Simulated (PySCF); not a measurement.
**C6H11FS: density, localisation and related maps**

The calculation's input:

```
{"job": {"xc": "PBE0", "basis": "pcSseg-1", "kind": "nmr", "pop": true}, "charge": 0, "multiplicity": 1}
C      2.878731     0.112529    -0.785260
S      1.474933    -0.858075    -1.398460
C      0.531489    -1.094719     0.145404
C     -0.213314     0.141688     0.618678
F      0.688497     1.006332     1.222910
C     -1.117316     0.818263    -0.419807
C     -2.346385     0.265457     0.320065
C     -1.444412    -0.137692     1.497808
H      2.527269     1.058723    -0.388001
H      3.400825    -0.455880    -0.020583
H      3.530920     0.281794    -1.635636
H     -0.184516    -1.881842    -0.083875
H      1.220513    -1.439086     0.917630
H     -1.037401     1.901796    -0.373929
H     -0.967526     0.485511    -1.444309
H     -2.792319    -0.589096    -0.183392
H     -3.124076     0.988968     0.549929
H     -1.541711    -1.154387     1.871697
H     -1.494003     0.558966     2.331563
```

Launched as:

```sh
OMP_NUM_THREADS=1 python ens_run.py task.json out
```

Geometry: GFN2-xTB.

The calculation used PySCF 2.14.0, PBE0/pcSseg-1, SCF density, gas phase, non-relativistic.

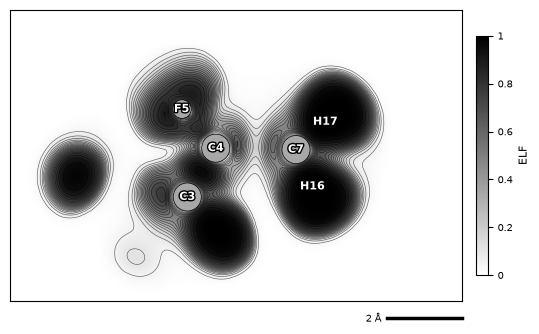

Figure 1. ELF on the plane of atoms H16, C7 and H17. Grey discs cover the atomic cores.

Q: Interpret the plot.

A: Atoms in the plane: C, F and H. C–F (1.39 Å): the ELF peaks at about 0.85 between the atoms: a shared but strongly polarised pair. C–C (1.52 Å): the ELF peaks at about 0.95 between the atoms, as expected for a covalent bond. C–H (1.09 Å): the ELF climbs to about 1 towards the hydrogen, as it does in any bond to H (a covalent bond by its length). The ELF also peaks beside F5, away from the bonds: lone-pair regions.

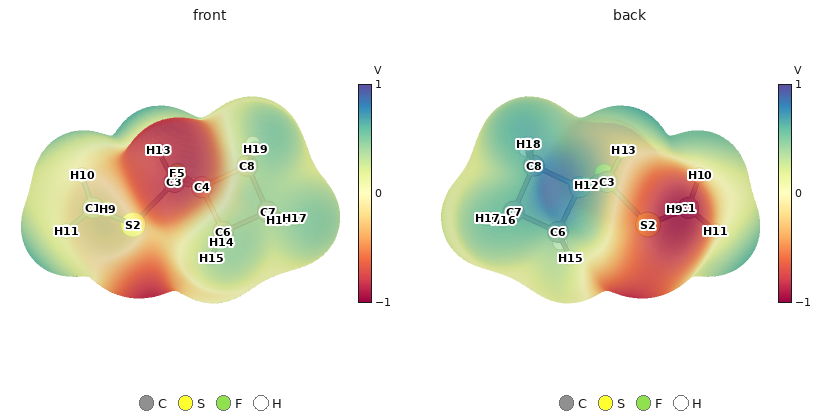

Figure 2. The molecular electrostatic potential painted on the density surface at 0.001 e/bohr³, seen from the front and from behind; red is negative and blue positive.

Q: Where is the surface potential most negative and most positive?

A: The most negative region (about −1.0 V) lies over S2, the most positive (about +0.9 V) over H12.

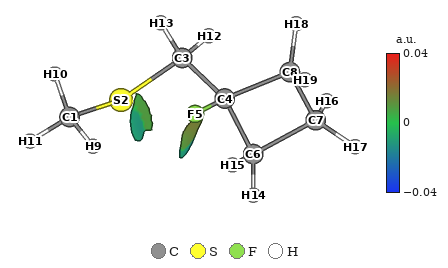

Figure 3. Non-covalent interaction (NCI) plot: the surface where the reduced density gradient is 0.5, for densities under 0.05 a.u., coloured by sign(λ₂)ρ; seen at a tilt.

Q: What holds or crowds the atoms apart from the covalent bonds?

A:
- Between H15 and C6 on one side and S2 and C3 on the other: a weak contact, attractive (blue-green) on one side and crowded (olive to red) on the other
- Between H9 and C1 on one side and F5 on the other: a weak contact, attractive (blue-green) on one side and crowded (olive to red) on the other

Timing: the PBE0/pcSseg-1 NMR shielding run behind this (19 atoms in its input) took 74 s of wall time on one thread of AMD EPYC, with a peak memory of 0.79 GiB. The host was shared with other jobs, which can slow a run.
